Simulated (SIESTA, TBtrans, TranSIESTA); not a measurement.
# Transport through Au(111) with the stacking steps -, first of a series

How does the conductance change along a series of junctions, the first being Au(111) with the stacking steps -? The current runs along the third cell vector; the first and last atoms are layers of the leads.

Main program and level: SIESTA 5.4.2, TranSIESTA 5.4.2 and TBtrans 5.4.2; PBE, numerical atomic orbitals (DZP), PseudoDojo norm-conserving files converted to PSML; Green functions with half-infinite leads, in the first sound run; inputs show where later runs differ.

## 1. Starting point

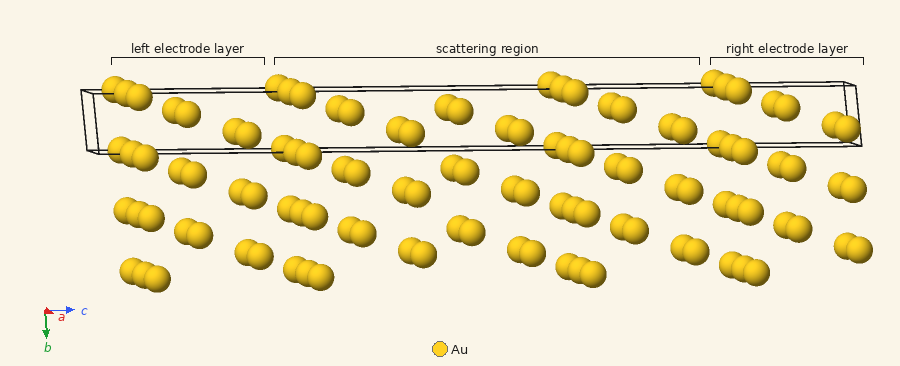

The cell as given, from the side, with the c axis across the page (gold yellow). 2×3×1 cells are drawn. Some periodic images of atoms are drawn too.

The cell holds 14 atoms: 14 Au. Cell: a = 2.949 Å, b = 2.949 Å, c = 33.706 Å, α = 90.0°, β = 90.0°, γ = 60.0°. Regions: left electrode layer, 3 atoms (3 Au); scattering region, 8 atoms (8 Au); right electrode layer, 3 atoms (3 Au). The structure's axis is c.

Structure file:

```xyz
14
Lattice="2.9486 0.0000 0.0000 1.4743 2.5536 0.0000 0.0000 0.0000 33.7057" Properties=species:S:1:pos:R:3 pbc="T T T"
Au    0.0000    0.0000    1.2038
Au    1.4743    0.8512    3.6113
Au    2.9486    1.7024    6.0189
Au    0.0000    0.0000    8.4264
Au    1.4743    0.8512   10.8340
Au    2.9486    1.7024   13.2415
Au    1.4743    0.8512   15.6491
Au    2.9486    1.7024   18.0566
Au    0.0000    0.0000   20.4642
Au    1.4743    0.8512   22.8717
Au    2.9486    1.7024   25.2793
Au    0.0000    0.0000   27.6868
Au    1.4743    0.8512   30.0944
Au    2.9486    1.7024   32.5019
```

## 2. One principal layer of the lead

First the electrode alone: a periodic run of one principal layer, saved for the self-energies. Its Fermi level is the reference for all that follows.

The input, ELEC.fdf:

```
SystemLabel ELEC
NumberOfAtoms 3
NumberOfSpecies 1
%block ChemicalSpeciesLabel
  1 79 Au
%endblock ChemicalSpeciesLabel
LatticeConstant 1.0 Ang
%block LatticeVectors
  2.948635 0.000000 0.000000
  1.474318 2.553593 0.000000
  0.000000 0.000000 7.222652
%endblock LatticeVectors
AtomicCoordinatesFormat Ang
%block AtomicCoordinatesAndAtomicSpecies
  0.000000 0.000000 1.203775 1
  1.474318 0.851198 3.611326 1
  2.948635 1.702395 6.018877 1
%endblock AtomicCoordinatesAndAtomicSpecies
XC.Functional GGA
XC.Authors PBE
PAO.BasisSize DZP
PAO.EnergyShift 0.01 Ry
PAO.SplitNorm 0.15
Mesh.Cutoff 300 Ry
ElectronicTemperature 300 K
Spin non-polarized
MaxSCFIterations 200
SCF.MustConverge true
SCF.DM.Tolerance 0.0001
SCF.H.Tolerance 0.001 eV
SCF.Mixer.Method Pulay
SCF.Mixer.Weight 0.05
SCF.Mixer.History 10
WriteMullikenPop 1
%block kgrid.MonkhorstPack
  10 0 0 0.0
  0 10 0 0.0
  0 0 14 0.0
%endblock kgrid.MonkhorstPack
Diag.ParallelOverK true
TS.HS.Save true
TS.DE.Save true
```

Launch:

```sh
OMP_NUM_THREADS=1 mpirun -n 4 siesta ELEC.fdf > s0.lead.out
```

The program printed:

```text
[set-up: chosen lines alone; mixer, timer, moment and ruler lines and repeats of a warning are left out throughout]
                           *  WELCOME TO SIESTA  *
reinit: Reading from file ELEC.fdf
reinit: System Label: ELEC
Semicore shell(s) with  8 electrons included in the valence for Au
%block PAO.Basis                 # Define Basis set
# WARNING: This information might be incomplete!
Au                    5                    # Species label, number of l-shells
 n=5   0   1                         # n, l, Nzeta
   2.437
   1.000
 n=6   0   2                         # n, l, Nzeta
   6.130      4.444
   1.000      1.000
 n=5   1   1                         # n, l, Nzeta
   2.867
   1.000
 n=6   1   1                         # n, l, Nzeta
   6.130
   1.000
 n=5   2   2                         # n, l, Nzeta
   4.668      3.122
   1.000      1.000
%endblock PAO.Basis
siesta: System type = bulk
initatomlists: Number of atoms, orbitals, and projectors:      3    57    75
redata: Spin configuration                          = none
redata: Mesh Cutoff                                 =   300.0000 Ry
redata: Max. number of SCF Iter                     =      200
Total number of electrons:    57.000000
siesta: k-grid: Number of k-points = 760
Attempting to read DM from file... Failed...
InitMesh: MESH = 30 x 30 x 80 = 72000
InitMesh: Mesh cutoff (required, used) =   300.000   339.069 Ry
[...]
iscf     Eharris(eV)        E_KS(eV)     FreeEng(eV)     dDmax    Ef(eV) dHmax(eV)
   scf:    1   -12069.544115   -12084.332703   -12084.337711  1.795386  0.643170 12.004225
   scf:    2   -12088.711014   -12086.561812   -12086.566583  0.102107  0.366677 10.622071
   scf:    3   -12097.850610   -12094.424525   -12094.426389  0.656159 -1.478472  0.139268
   scf:    4   -12094.395032   -12094.412785   -12094.414698  0.021450 -1.556364  0.293186
   scf:    5   -12094.431413   -12094.425797   -12094.427629  0.021847 -1.604208  0.020069
   scf:    6   -12094.425604   -12094.425710   -12094.427544  0.001255 -1.597349  0.022590
   scf:    7   -12094.425961   -12094.425860   -12094.427696  0.001782 -1.590698  0.007348
mix: Pulay -- inversion failed, > SVD [rank/size] 3 / 6
   scf:    8   -12094.425867   -12094.425864   -12094.427700  0.000396 -1.591829  0.000375
   scf:    9   -12094.425864   -12094.425864   -12094.427700  0.000023 -1.591833  0.000225
SCF Convergence by DM+H criterion
max |DM_out - DM_in|         :     0.0000228935
max |H_out - H_in|      (eV) :     0.0002246150
SCF cycle converged after 9 iterations
[...]
siesta: E_KS(eV) =           -12094.4259
[...]
Max    0.007491    constrained
[...]
siesta: Final energy (eV):
siesta:  Band Struct. =   -1877.687338
siesta:       Kinetic =    3465.732818
siesta:       Hartree =    2219.929076
siesta:         Edftu =       0.000000
siesta:       Eso     =       0.000000
siesta:    Ext. field =       0.000000
siesta:         Exch. =   -2001.146018
siesta:         Corr. =    -123.742737
siesta:     Bulk bias =       0.000000
siesta:   Exch.-corr. =   -2124.888755
siesta:  Ion-electron =   -8258.581048
siesta:       Ion-ion =   -7396.617955
siesta:       Ekinion =       0.000000
siesta: D3 dispersion =       0.000000
siesta:         Total =  -12094.425864
siesta:         Fermi =      -1.591833
[...]
WARNING: BASIS_ENTHALPY and BASIS_HARRIS_ENTHALPY files are deprecated. They will be removed in future releases.
[...]
Mulliken Atomic Populations:
Atom #   charge [q] valence [e]  Species
     1    -0.000013   19.000013  Au
     2     0.000027   18.999973  Au
     3    -0.000013   19.000013  Au
--------------------
 Total    -0.000000
[...]
Job completed
Job completed
```

Elapsed: 6.1 s, on 4 MPI ranks of Arm Neoverse V2, shared host; peak memory 0.64 GiB.

Numbers from this step:

* free energy: -12094.4277 eV
* Fermi energy: -1.592 eV
* orbitals: 57
* largest coupling past the next principal layer: 0 eV

SIESTA lists orbital radii in bohr. The longest on the lead's atoms, 6.13 bohr, is 3.24 Å, so two such orbitals overlap up to 6.49 Å; the nearest atoms of layers two apart are 9.78 Å apart. The projectors of the pseudopotentials let the Hamiltonian reach a little farther than the overlap.

The open system couples each principal layer to its neighbours alone. The stored Hamiltonian has no element past the next layer.

## 3. Self-consistent junction, 0 V, 14 atoms, case reversed stacking steps 1

This step: PBE, numerical atomic orbitals (DZP), PseudoDojo norm-conserving files converted to PSML; open system by non-equilibrium Green functions (TranSIESTA 5.4.2).

Now the junction itself. A periodic cycle gives a start, then the density is found from Green functions with open boundaries, summed on a complex contour that starts below the deepest valence shell.

The input, DEV.fdf:

```
SystemLabel DEV
NumberOfAtoms 14
NumberOfSpecies 1
%block ChemicalSpeciesLabel
  1 79 Au
%endblock ChemicalSpeciesLabel
LatticeConstant 1.0 Ang
%block LatticeVectors
  2.948635 0.000000 0.000000
  1.474318 2.553593 0.000000
  0.000000 0.000000 33.705709
%endblock LatticeVectors
AtomicCoordinatesFormat Ang
%block AtomicCoordinatesAndAtomicSpecies
  0.000000 0.000000 1.203775 1
  1.474318 0.851198 3.611326 1
  2.948635 1.702395 6.018877 1
  0.000000 0.000000 8.426427 1
  1.474318 0.851198 10.833978 1
  2.948635 1.702395 13.241528 1
  1.474318 0.851198 15.649079 1
  2.948635 1.702395 18.056630 1
  0.000000 0.000000 20.464180 1
  1.474318 0.851198 22.871731 1
  2.948635 1.702395 25.279282 1
  0.000000 0.000000 27.686832 1
  1.474318 0.851198 30.094383 1
  2.948635 1.702395 32.501933 1
%endblock AtomicCoordinatesAndAtomicSpecies
XC.Functional GGA
XC.Authors PBE
PAO.BasisSize DZP
PAO.EnergyShift 0.01 Ry
PAO.SplitNorm 0.15
Mesh.Cutoff 300 Ry
ElectronicTemperature 300 K
Spin non-polarized
MaxSCFIterations 200
SCF.MustConverge true
SCF.DM.Tolerance 0.002
SCF.H.Tolerance 0.03 eV
TS.SCF.DM.Tolerance 0.0001
TS.SCF.H.Tolerance 2.205e-04 Ry
SCF.Mixer.Method Pulay
SCF.Mixer.Weight 0.05
SCF.Mixer.History 10
WriteMullikenPop 1
%block kgrid.MonkhorstPack
  10 0 0 0.0
  0 10 0 0.0
  0 0 2 0.0
%endblock kgrid.MonkhorstPack
%block TS.Elecs
  Left
  Right
%endblock TS.Elecs
%block TS.Elec.Left
  HS ELEC.TSHS
  DM-init bulk
  chemical-potential Left
  semi-inf-direction -A3
  electrode-position 1
  bulk true
  Eta 0.0001 eV
  Out-of-core true
  tbt.Out-of-core false
%endblock TS.Elec.Left
%block TS.Elec.Right
  HS ELEC.TSHS
  DM-init bulk
  chemical-potential Right
  semi-inf-direction +A3
  electrode-position end -1
  bulk true
  Eta 0.0001 eV
  Out-of-core true
  tbt.Out-of-core false
%endblock TS.Elec.Right
%block TS.ChemPots
  Left
  Right
%endblock TS.ChemPots
%block TS.ChemPot.Left
  mu V/2
  contour.eq
    begin
      C-Left
      T-Left
    end
%endblock TS.ChemPot.Left
%block TS.Contour.C-Left
  part circle
  from -130.0 eV + V/2 to -10 kT + V/2
  points 40
  method g-legendre
%endblock TS.Contour.C-Left
%block TS.Contour.T-Left
  part tail
  from prev to inf
  points 10
  method g-fermi
%endblock TS.Contour.T-Left
%block TS.ChemPot.Right
  mu -V/2
  contour.eq
    begin
      C-Right
      T-Right
    end
%endblock TS.ChemPot.Right
%block TS.Contour.C-Right
  part circle
  from -130.0 eV - V/2 to -10 kT - V/2
  points 40
  method g-legendre
%endblock TS.Contour.C-Right
%block TS.Contour.T-Right
  part tail
  from prev to inf
  points 10
  method g-fermi
%endblock TS.Contour.T-Right
TS.Elecs.Neglect.Principal true
TS.Contours.Eq.Pole 2.5 eV
%block TS.Contours.nEq
  neq
%endblock TS.Contours.nEq
%block TS.Contour.nEq.neq
  part line
  from -|V|/2 - 5 kT to |V|/2 + 5 kT
  delta 0.02 eV
  method mid-rule
%endblock TS.Contour.nEq.neq
Diag.ParallelOverK true
SaveElectrostaticPotential true
DM.UseSaveDM true
SolutionMethod transiesta
TS.Voltage 0 eV
TS.SCF.dQ.Converge false
TS.Contours.nEq.Eta 0.005 eV
```

Launch:

```sh
OMP_NUM_THREADS=1 mpirun -n 4 siesta DEV.fdf > s0.scf0.out
```

The program printed:

```text
[set-up: chosen lines alone; mixer, timer, moment and ruler lines and repeats of a warning are left out throughout]
                           *  WELCOME TO SIESTA  *
reinit: Reading from file DEV.fdf
reinit: System Label: DEV
Semicore shell(s) with  8 electrons included in the valence for Au
# WARNING: This information might be incomplete!
siesta: System type = bulk
initatomlists: Number of atoms, orbitals, and projectors:     14   266   350
redata: Spin configuration                          = none
redata: Mesh Cutoff                                 =   300.0000 Ry
redata: Max. number of SCF Iter                     =      200
Total number of electrons:   266.000000
siesta: k-grid: Number of k-points = 116
Electrode: Left has very few k-points in the semi-infinite direction, at least 20 is recommended.
ts: Voltage                                         =    0.0000 Volts
ts: Electronic temperature                          =  300.000000 K
ts: Solution method                                 =    BTD
ts:           >> Electrodes <<
ts: >> Left
ts:   Semi-infinite direction for electrode         = negative wrt. E3
ts:   Chemical shift                                =    0.000000 eV
ts:   Electronic temperature                        =  300.000000 K
ts:   Bulk H, S in electrode region                 =    T
ts: >> Right
ts:   Semi-infinite direction for electrode         = positive wrt. E3
ts:   Chemical shift                                =    0.000000 eV
ts:   Electronic temperature                        =  300.000000 K
ts:   Bulk H, S in electrode region                 =    T
ts:            >> Residual contour <<
ts:    Number of poles                              =   16
ts:          >> Equilibrium contour <<
 Left principal cell is perfect!
 Right principal cell is perfect!
Attempting to read DM, EDM from TSDE file... Failed...
Attempting to read DM from file... Failed...
transiesta: Initialization run using siesta
InitMesh: MESH = 30 x 30 x 360 = 324000
InitMesh: Mesh cutoff (required, used) =   300.000   315.283 Ry
[...]
iscf     Eharris(eV)        E_KS(eV)     FreeEng(eV)     dDmax    Ef(eV) dHmax(eV)
   scf:    1   -56323.667577   -56393.259088   -56393.283788  1.845123  0.627349 14.945112
   scf:    2   -56377.723663   -56392.760192   -56392.779073  0.190972  0.378799 70.127833
   scf:    3   -56372.992987   -56383.513030   -56383.530610  0.029589  0.460133 89.395999
   scf:    4   -56429.233479   -56418.416279   -56418.434210  0.268799 -0.440977 20.000903
   scf:    5   -56434.819386   -56434.979157   -56434.988974  0.567612 -2.758247 40.128767
   scf:    6   -56441.191502   -56438.506155   -56438.515434  0.053048 -2.749000 24.559422
   scf:    7   -56440.561935   -56440.609832   -56440.619147  0.076834 -2.705142  0.519171
   scf:    8   -56439.731411   -56440.309901   -56440.319462  0.024603 -2.676619  9.478774
   scf:    9   -56440.310810   -56440.313822   -56440.323509  0.010602 -2.700580  9.420994
   scf:   10   -56437.204965   -56439.803688   -56439.812918  0.066926 -2.756933 15.295489
   scf:   11   -56440.727942   -56440.613346   -56440.623056  0.043756 -2.781867  1.399005
   scf:   12   -56440.617766   -56440.616216   -56440.626049  0.001976 -2.810087  1.091847
   scf:   13   -56440.626140   -56440.623803   -56440.633673  0.004999 -2.821712  0.324556
   scf:   14   -56440.621143   -56440.623600   -56440.633532  0.003166 -2.835858  0.789430
   scf:   15   -56440.626111   -56440.625614   -56440.635518  0.001636 -2.838385  0.109801
   scf:   16   -56440.625679   -56440.625651   -56440.635553  0.000195 -2.840232  0.054475
   scf:   17   -56440.625678   -56440.625682   -56440.635574  0.000470 -2.842706  0.039290
   scf:   18   -56440.625665   -56440.625680   -56440.635578  0.000357 -2.844836  0.023090
SCF Convergence by DM+H criterion
max |DM_out - DM_in|         :     0.0003568464
max |H_out - H_in|      (eV) :     0.0230903689
SCF cycle converged after 18 iterations
[...]
*  WELCOME TO TRANSIESTA  *
[...]
transiesta: Initializing bulk DM in electrodes.
[...]
transiesta: Charge distribution, target =    266.00000
Total charge                  [Q]  :    266.00211
Device                        [D]  :    151.57682
Left                          [E1] :    56.57919
Left                 / device [C1] :     0.42322
Right                         [E2] :    56.57919
Right                / device [C2] :     0.42288
Other                         [O]  :      0.42081
Excess charge                [dQ]  :  2.10547E-03
ts-q:         D        E1        C1        E2        C2         dQ
ts-q:   151.650    56.579     0.435    56.579     0.432  0.952E-01
[...]
iscf     Eharris(eV)        E_KS(eV)     FreeEng(eV)     dDmax    Ef(eV) dHmax(eV)
ts-scf:    1   -63771.017182   -63770.692087   -63770.692087  0.013349 -2.844836  3.140698
ts-q:   151.251    56.579     0.390    56.579     0.414 -0.366E+00
ts-scf:    2   -63760.381125   -63768.265577   -63768.265577  0.066720 -2.844836 16.711360
ts-q:   151.584    56.579     0.425    56.579     0.421  0.865E-02
ts-scf:    3   -63771.671149   -63770.318832   -63770.318832  0.057887 -2.844836  1.085256
ts-q:   151.584    56.579     0.423    56.579     0.425  0.108E-01
ts-scf:    4   -63770.383622   -63770.353394   -63770.353394  0.005326 -2.844836  0.574080
ts-q:   151.579    56.579     0.424    56.579     0.424  0.667E-02
ts-scf:    5   -63770.346785   -63770.353049   -63770.353049  0.001614 -2.844836  0.187517
ts-q:   151.576    56.579     0.423    56.579     0.423  0.151E-02
ts-scf:    6   -63770.288923   -63770.324438   -63770.324438  0.001134 -2.844836  0.072352
ts-q:   151.577    56.579     0.423    56.579     0.423  0.248E-02
ts-scf:    7   -63770.322930   -63770.323079   -63770.323079  0.000289 -2.844836  0.013922
ts-q:   151.578    56.579     0.423    56.579     0.423  0.290E-02
ts-scf:    8   -63770.308259   -63770.315416   -63770.315416  0.000286 -2.844836  0.043102
ts-q:   151.576    56.579     0.423    56.579     0.423  0.460E-03
ts-scf:    9   -63770.292804   -63770.305743   -63770.305743  0.000632 -2.844836  0.110853
ts-q:   151.579    56.579     0.423    56.579     0.423  0.386E-02
ts-scf:   10   -63770.325835   -63770.313795   -63770.313795  0.000905 -2.844836  0.104090
ts-q:   151.575    56.579     0.423    56.579     0.423 -0.260E-03
ts-scf:   11   -63770.285911   -63770.302699   -63770.302699  0.001142 -2.844836  0.157214
ts-q:   151.577    56.579     0.423    56.579     0.423  0.176E-02
ts-scf:   12   -63770.317603   -63770.308890   -63770.308890  0.000486 -2.844836  0.036828
ts-q:   151.578    56.579     0.423    56.579     0.423  0.231E-02
ts-scf:   13   -63770.312384   -63770.310291   -63770.310291  0.000149 -2.844836  0.000658
ts-q:   151.578    56.579     0.423    56.579     0.423  0.231E-02
ts-scf:   14   -63770.310388   -63770.310340   -63770.310340  0.000006 -2.844836  0.000577
SCF Convergence by DM+H criterion
max |DM_out - DM_in|         :     0.0000064393
max |H_out - H_in|      (eV) :     0.0005770992
     Q(TS) - Q(dev)          :     0.0023078007
SCF cycle converged after 14 iterations
[...]
siesta: E_KS(eV) =           -56440.6816
[...]
Max    0.048905    constrained
[...]
Max    0.048905    constrained
[...]
transiesta: Charge distribution, target =    266.00000
Total charge                  [Q]  :    266.00231
Device                        [D]  :    151.57753
Left                          [E1] :    56.57919
Left                 / device [C1] :     0.42290
Right                         [E2] :    56.57919
Right                / device [C2] :     0.42268
Other                         [O]  :      0.42081
Excess charge                [dQ]  :  2.30780E-03
[...]
siesta: Final energy (eV):
siesta:  Band Struct. =   -9097.888273
siesta:       Kinetic =   16173.599853
siesta:       Hartree =   10024.603055
siesta:         Edftu =       0.000000
siesta:       Eso     =       0.000000
siesta:    Ext. field =       0.000000
siesta:         Exch. =   -9338.746101
siesta:         Corr. =    -577.468286
siesta:     Bulk bias =       0.000000
siesta:   Exch.-corr. =   -9916.214387
siesta:  Ion-electron =  -38205.345621
siesta:       Ion-ion =  -34517.324473
siesta:       Ekinion =       0.000000
siesta: D3 dispersion =       0.000000
siesta:         Total =  -56440.681573
ts:         E-dN  =       0.000000
ts:     Band Stru =   -5197.440012
ts:       Kinetic =    9248.570255
ts:      Ion-elec =  -38609.944791
ts:         Total =  -63770.310340
siesta:         Fermi =      -2.844836
siesta: Atomic forces (eV/Ang):
siesta:      1    0.000000    0.000000   -0.004139
siesta:      2   -0.000000   -0.000001    0.019419
siesta:      3    0.000000    0.000001    0.014677
siesta:      4    0.000000    0.000000   -0.017250
siesta:      5   -0.000001   -0.000001   -0.033263
siesta:      6   -0.000004   -0.000002   -0.048905
siesta:      7    0.000003    0.000001    0.048056
siesta:      8    0.000001    0.000001    0.033628
siesta:      9   -0.000000   -0.000000    0.002453
siesta:     10   -0.000001   -0.000000   -0.009415
siesta:     11    0.000001    0.000001    0.034208
siesta:     12   -0.000000   -0.000000   -0.024798
siesta:     13   -0.000000   -0.000001   -0.019446
siesta:     14    0.000001    0.000001    0.004131
siesta: ----------------------------------------
siesta:    Tot   -0.000000    0.000001   -0.000645
[...]
WARNING: BASIS_ENTHALPY and BASIS_HARRIS_ENTHALPY files are deprecated. They will be removed in future releases.
[...]
Mulliken Atomic Populations:
Atom #   charge [q] valence [e]  Species
     1    -0.000013   19.000013  Au
     2     0.000004   18.999996  Au
     3    -0.001036   19.001036  Au
     4     0.000228   18.999772  Au
     5     0.006091   18.993909  Au
     6    -0.006182   19.006182  Au
     7    -0.006394   19.006394  Au
     8     0.006064   18.993936  Au
     9    -0.000147   19.000147  Au
    10    -0.000309   19.000309  Au
    11     0.000321   18.999679  Au
    12    -0.000926   19.000926  Au
    13     0.000005   18.999995  Au
    14    -0.000013   19.000013  Au
--------------------
 Total    -0.002308
[...]
Job completed
Job completed
```

The job ended after 86 s (4 MPI ranks; peak memory 0.81 GiB).

Numbers from this step:

- orbitals: 266
- excess charge of the open region: 0.00231 e

The open region is not held to a fixed charge; it ends 0.0023 electron over neutrality, which is small.

(Continued in part 2 of 4.)

[Logs are printed without paths, hosts, clocks, repeated set-up lines and the standing remarks that a program may print on its own settings, such as how far it seeks lower states.]

[Hosts, paths, dates, database ids (printed as entryN), source tags and the programs' standing remarks are cut or masked in the printed files.]

[The hand estimate by Mott's formula is printed only where it lies within 25 % of the full integral.]
